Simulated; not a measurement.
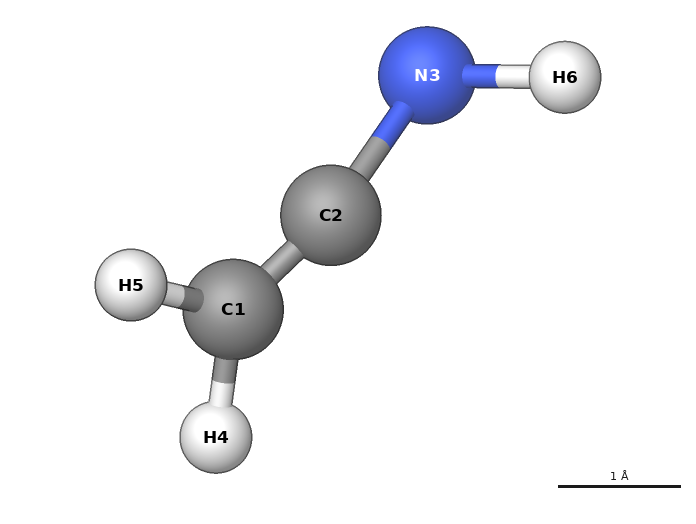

The picture comes from a calculation with the program.

The view is orthographic, and the bar gives the scale. Geometry: atoms displaced at random (about 0.13 Å) from a stationary point of GFN2-xTB.

Reconstruct the coordinates (Å) as seen: x to the right, y up, z towards the viewer, origin at the mean of the atomic positions.

```xyz
6
C2H3N
C   -0.69  -0.63   0.16
C    0.11   0.15   0.00
N    0.90   1.30  -0.79
H   -0.83  -1.68  -0.11
H   -1.53  -0.43   0.86
H    2.04   1.28  -0.12
```

The CCSD(T)/def2-TZVPP run behind this (6 atoms in its input) took 26 s of wall time on 4 threads (processor not recorded). The program was a development build.
